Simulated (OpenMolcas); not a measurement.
**A workflow on NH2 (SMILES [NH2])**

Aim: the energy (UHF/3-21G), then a single-point energy (CASSCF(3,3)/3-21G), then the energy (CASPT2(3,3)/3-21G), then a single-point energy (SC-NEVPT2(3,3)/3-21G), then the energy (MRCI(3,3)/3-21G) of NH2. 

The results are computed with OpenMolcas 26.06.

3 further runs of the same task are left out: 3 set aside as unsound or not needed.

**1. The system as given**

The species is NH2 (3 atoms), meant as a doublet with charge 0. As SMILES, `[NH2]`. The N1–H2 distance was set to 2.535 Å, away from the relaxed value. At this shape a bond of the SMILES string is far longer than usual.

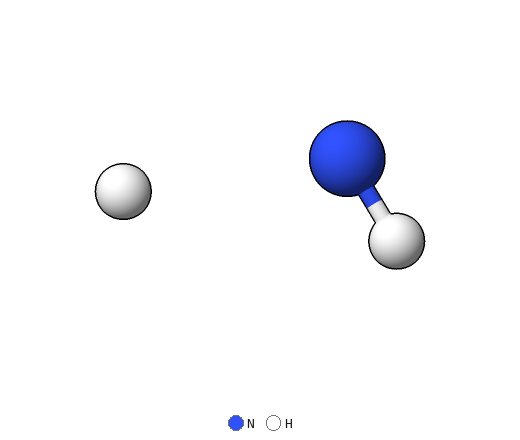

The structure, seen from a chosen angle (nitrogen blue, hydrogen white).

**2. The energy at UHF/3-21G (run 1)**

struct.xyz

```xyz
3

N      0.534574    -1.685873     0.116416
H      0.155580     0.820260     0.174790
H     -0.235366    -2.141703    -0.361244
```

step1.input

```
&GATEWAY
 BasLib = $CurrDir
 Coord = struct.xyz
 Basis = 3-21G
 Group = NoSym

&SEWARD

&SCF
 UHF
 Spin = 2
 Scramble = 0.25
 PrOrbitals = 1 1
```

The basis set 3-21G is read from a file made from the Basis Set Exchange's data (not shown).

Started as:

```
$ export MOLCAS_MEM=1860
$ pymolcas step1.input > step1.log
```

Standard output:

```text
--- Start Module: gateway ---
[...]
--- Stop Module: gateway /rc=_RC_ALL_IS_WELL_ ---
--- Start Module: seward ---
[...]
      Basis functions           13
--- Stop Module: seward /rc=_RC_ALL_IS_WELL_ ---
--- Start Module: scf ---
[...]
       Convergence after  19 Iterations
[...]
::    Total SCF energy                                -55.1554891317
[...]
      Total spin, S                                     0.9103010178
[...]
      Total electronic charge=    9.000000
      Total            charge=   -0.000000
[...]
      Dipole Moment (debye):
      Origin of the operator (angstrom)=    0.4623   -1.5569    0.0900
                   X= -1.3804E+00               Y= -8.2469E-01               Z= -8.5717E-01           Total=  1.8222E+00
      Quadrupole Moment (debye*angstrom):
[...]
--- Stop Module: scf /rc=_RC_ALL_IS_WELL_ ---
[...]
```

Run time: 1.6 s. Hardware: 1 thread of Arm Neoverse V2, shared host; peak memory 0.37 GiB.

**3. A single-point energy at CASSCF(3,3)/3-21G (run 2)**

struct.xyz is that of step 2.

step2.inp

```
* H2N CASSCF

&GATEWAY
  BASLIB
  $CurrDir
  COORD
  struct.xyz
  BASIS
  3-21G
  GROUP
  NoSym

&SEWARD

&RASSCF
  FILEORB
  $CurrDir/step1.UnaOrb
  SPIN
  2
  NACTEL
  3 0 0
  INACTIVE
  3
  RAS2
  3
  ORBLISTING
  Nothing
```

The basis set 3-21G is read from a file made from the Basis Set Exchange's data (not shown).

Started as:

```
$ export MOLCAS_MEM=1860
$ pymolcas step2.inp > step2.log
```

Standard output:

```text
--- Start Module: gateway ---
[...]
--- Stop Module: gateway /rc=_RC_ALL_IS_WELL_ ---
--- Start Module: seward ---
[...]
      Basis functions           13
--- Stop Module: seward /rc=_RC_ALL_IS_WELL_ ---
--- Start Module: rasscf ---
[...]
      Number of active orbitals                  3
[...]
      Spin quantum number                      0.5
[...]
      Active orbitals                            3
[...]
      Number of CSFs                             8
[...]
      Number of root(s) required                 1
[...]
      Convergence after  8 iterations
[...]
      printout of CI-coefficients larger than  0.05 for root  1
      energy=     -55.153495
      conf/sym  111     Coeff  Weight
             1  2u0  -0.71803 0.51556
             4  udu  -0.38911 0.15140
             6  uud  -0.22465 0.05047
             8  0u2  -0.53157 0.28257
      Natural orbitals and occupation numbers for root  1
      sym 1:   1.232993   1.000000   0.767007
      ************************************************************************************************************************
      *                                                    Final results                                                     *
[...]
::    RASSCF root number  1 Total energy:    -55.15349464
[...]
      Total electronic charge=    9.000000
      Total            charge=   -0.000000
[...]
      Dipole Moment (debye):
      Origin of the operator (angstrom)=    0.4623   -1.5569    0.0900
                   X= -1.3831E+00               Y= -7.9854E-01               Z= -8.5587E-01           Total=  1.8119E+00
      Quadrupole Moment (debye*angstrom):
[...]
--- Stop Module: rasscf /rc=_RC_ALL_IS_WELL_ ---
[...]
```

Wall time 1.4 s (1 thread of Arm Neoverse V2, shared host); peak memory 0.37 GiB.

**4. The energy at CASPT2(3,3)/3-21G (run 3)**

struct.xyz is that of step 3.

step3.input

```
&GATEWAY
 BasLib=$CurrDir
 Coord=struct.xyz
 Basis=3-21G
 Group=NoSym

&SEWARD

&RASSCF
 FileOrb=$CurrDir/step2.RasOrb
 Spin=2
 Nactel=3 0 0
 Inactive=3
 Ras2=3
 OrbListing=Nothing

&CASPT2
 Imaginary=0.1
 Frozen=1
```

The basis set 3-21G is read from a file made from the Basis Set Exchange's data (not shown).

Started as:

```
$ export MOLCAS_MEM=1860
$ pymolcas step3.input > step3.log
```

Standard output:

```text
--- Start Module: gateway ---
[...]
--- Stop Module: gateway /rc=_RC_ALL_IS_WELL_ ---
[...]
      Basis functions           13
[...]
--- Start Module: rasscf ---
[...]
      Number of active orbitals                  3
[...]
      Spin quantum number                      0.5
[...]
      Active orbitals                            3
[...]
      Number of CSFs                             8
[...]
      Number of root(s) required                 1
[...]
      Convergence after  4 iterations
[...]
      printout of CI-coefficients larger than  0.05 for root  1
      energy=     -55.153495
      conf/sym  111     Coeff  Weight
             1  2u0  -0.71803 0.51556
             4  udu  -0.38911 0.15140
             6  uud  -0.22465 0.05047
             8  0u2  -0.53157 0.28257
      Natural orbitals and occupation numbers for root  1
      sym 1:   1.232993   1.000000   0.767007
      ************************************************************************************************************************
      *                                                    Final results                                                     *
[...]
::    RASSCF root number  1 Total energy:    -55.15349464
[...]
      Total electronic charge=    9.000000
      Total            charge=   -0.000000
[...]
      Dipole Moment (debye):
      Origin of the operator (angstrom)=    0.4623   -1.5569    0.0900
                   X= -1.3831E+00               Y= -7.9854E-01               Z= -8.5587E-01           Total=  1.8119E+00
      Quadrupole Moment (debye*angstrom):
[...]
--- Stop Module: rasscf /rc=_RC_ALL_IS_WELL_ ---
--- Start Module: caspt2 ---
[...]
 ###    WARNING: User changed nr of frozen orbitals.                         ###
 ###############################################################################
[...]
      E2 (Variational):          -0.0589366560
      Total energy:             -55.2124312913
[...]
      Reference weight:           0.98211
[...]
::    CASPT2 Root  1     Total energy:    -55.21243129
[...]
--- Stop Module: caspt2 /rc=_RC_ALL_IS_WELL_ ---
[...]
```

Wall time 1.5 s (1 thread of Arm Neoverse V2, shared host); peak memory 0.37 GiB.

**5. A single-point energy at SC-NEVPT2(3,3)/3-21G (run 4)**

struct.xyz is that of step 4.

step4.inp

```
&gateway
baslib=$CurrDir
coord=struct.xyz
basis=3-21G
group=NoSym
&seward
&rasscf
fileorb=$CurrDir/step2.RasOrb
spin=2
nactel=3 0 0
inactive=3
ras2=3
orblisting=Nothing
&caspt2
sc-nevpt2
frozen=1
```

The basis set 3-21G is read from a file made from the Basis Set Exchange's data (not shown).

Started as:

```
$ export MOLCAS_MEM=1860
$ pymolcas step4.inp > step4.log
```

Standard output:

```text
--- Start Module: gateway ---
[...]
--- Stop Module: gateway /rc=_RC_ALL_IS_WELL_ ---
[...]
      Basis functions           13
[...]
--- Start Module: rasscf ---
[...]
      Number of active orbitals                  3
[...]
      Spin quantum number                      0.5
[...]
      Active orbitals                            3
[...]
      Number of CSFs                             8
[...]
      Number of root(s) required                 1
[...]
      Convergence after  4 iterations
[...]
      printout of CI-coefficients larger than  0.05 for root  1
      energy=     -55.153495
      conf/sym  111     Coeff  Weight
             1  2u0  -0.71803 0.51556
             4  udu  -0.38911 0.15140
             6  uud  -0.22465 0.05047
             8  0u2  -0.53157 0.28257
      Natural orbitals and occupation numbers for root  1
      sym 1:   1.232993   1.000000   0.767007
      ************************************************************************************************************************
      *                                                    Final results                                                     *
[...]
::    RASSCF root number  1 Total energy:    -55.15349464
[...]
      Total electronic charge=    9.000000
      Total            charge=   -0.000000
[...]
      Dipole Moment (debye):
      Origin of the operator (angstrom)=    0.4623   -1.5569    0.0900
                   X= -1.3831E+00               Y= -7.9854E-01               Z= -8.5587E-01           Total=  1.8119E+00
      Quadrupole Moment (debye*angstrom):
[...]
--- Stop Module: rasscf /rc=_RC_ALL_IS_WELL_ ---
--- Start Module: caspt2 ---
[...]
 ###    WARNING: User changed nr of frozen orbitals.                         ###
 ###############################################################################
[...]
      E2 (Variational):          -0.0570831342
[...]
      E2 (Variational):          -0.0570551150
      Total energy:             -55.2105497504
[...]
      Reference weight:           0.98304
[...]
::    SC-NEVPT2 Root  1     Total energy:    -55.21054975
[...]
--- Stop Module: caspt2 /rc=_RC_ALL_IS_WELL_ ---
[...]
```

Run time: 1.4 s. Hardware: 1 thread of Arm Neoverse V2, shared host; peak memory 0.37 GiB.

**6. The energy at MRCI(3,3)/3-21G (run 5)**

struct.xyz is that of step 5.

step5.inp

```
* H2N MRCI

&GATEWAY
 BasLib = $CurrDir
 Coord = struct.xyz
 Basis = 3-21G
 Group = NoSym

&SEWARD

&RASSCF
 FileOrb = $CurrDir/step2.RasOrb
 Spin = 2
 Nactel = 3 0 0
 Inactive = 3
 Ras2 = 3
 OrbListing = Nothing

&MOTRA
 LumOrb
 Frozen = 1

&GUGA
 Electrons = 7
 Spin = 2
 Inactive = 2
 Active = 3
 CIAll = 1

&MRCI
 SDCI
```

The basis set 3-21G is read from a file made from the Basis Set Exchange's data (not shown).

Started as:

```
$ export MOLCAS_MEM=1860
$ pymolcas step5.inp > step5.log
```

Standard output:

```text
--- Start Module: gateway ---
[...]
--- Stop Module: gateway /rc=_RC_ALL_IS_WELL_ ---
[...]
      Basis functions           13
[...]
      Number of active orbitals                  3
[...]
      Spin quantum number                      0.5
[...]
      Active orbitals                            3
[...]
      Number of CSFs                             8
[...]
      Number of root(s) required                 1
[...]
      Convergence after  4 iterations
[...]
      printout of CI-coefficients larger than  0.05 for root  1
      energy=     -55.153495
      conf/sym  111     Coeff  Weight
             1  2u0  -0.71803 0.51556
             4  udu  -0.38911 0.15140
             6  uud  -0.22465 0.05047
             8  0u2  -0.53157 0.28257
      Natural orbitals and occupation numbers for root  1
      sym 1:   1.232993   1.000000   0.767007
      ************************************************************************************************************************
      *                                                    Final results                                                     *
[...]
::    RASSCF root number  1 Total energy:    -55.15349464
[...]
      Dipole Moment (debye):
      Origin of the operator (angstrom)=    0.4623   -1.5569    0.0900
                   X= -1.3831E+00               Y= -7.9854E-01               Z= -8.5587E-01           Total=  1.8119E+00
      Quadrupole Moment (debye*angstrom):
[...]
      *** WARNING: Default frozen orbitals is overwritten by user input.
      *** Default values:   1
[...]
--- Start Module: guga ---
[...]
--- Stop Module: guga /rc=_RC_ALL_IS_WELL_ ---
--- Start Module: mrci ---
[...]
       (But an ACPF correction will be computed)
       USE THE DEFAULT ACPF G-VALUE GFAC=  0.28571428571428570
[...]
                      CI ENERGY:   -55.22182919
[...]
                ACPF CORRECTION:    -0.00132152
[...]
      Total electronic charge=    9.000000
      Total            charge=   -0.000000
[...]
     ACPF CORRECTION:     -0.00132152
[...]
  CI State   1     Total energy:    -55.22182919     QDav:     -0.00186455     QACPF:     -0.00132152
[...]
--- Stop Module: mrci /rc=_RC_ALL_IS_WELL_ ---
[...]
```

Run time: 1.6 s. Hardware: 1 thread of Arm Neoverse V2, shared host; peak memory 0.37 GiB.

**7. What came out**

| quantity | value |
| --- | --- |
| run 1, UHF/3-21G: total energy | -55.15549 Eh |
| run 1, UHF/3-21G: dipole moment | 1.82 D |
| run 1, UHF/3-21G: HOMO energy (highest over α and β) | -12.57 eV |
| run 1, UHF/3-21G: LUMO energy (lowest over α and β) | 3.49 eV |
| run 1, UHF/3-21G: ⟨S²⟩ | 1.739 |
| run 2, CASSCF(3,3)/3-21G: total energy | -55.15349 Eh |
| run 2, CASSCF(3,3)/3-21G: dipole moment (CASSCF density) | 1.81 D |
| run 3, CASPT2(3,3)/3-21G: total energy | -55.21243 Eh |
| run 3, CASPT2(3,3)/3-21G: dipole moment (CASSCF density) | 1.81 D |
| run 4, SC-NEVPT2(3,3)/3-21G: total energy | -55.21055 Eh |
| run 4, SC-NEVPT2(3,3)/3-21G: dipole moment (CASSCF density) | 1.81 D |
| run 5, MRCI(3,3)/3-21G: total energy | -55.22183 Eh |
| run 5, MRCI(3,3)/3-21G: dipole moment (CASSCF density) | 1.81 D |

In words: ⟨S²⟩ (run 1, UHF/3-21G) is 1.74 where a pure doublet has 0.75: the reference is spin-contaminated. Mulliken charges (run 1, UHF/3-21G) run from -0.26 on N1 to +0.27 on H3; they depend strongly on the basis. Mulliken charges (run 4, SC-NEVPT2(3,3)/3-21G) of the CASSCF density run from -0.27 on N1 to +0.27 on H3. Mulliken charges (run 5, MRCI(3,3)/3-21G) of the CASSCF density run from -0.27 on N1 to +0.27 on H3; they depend strongly on the basis.
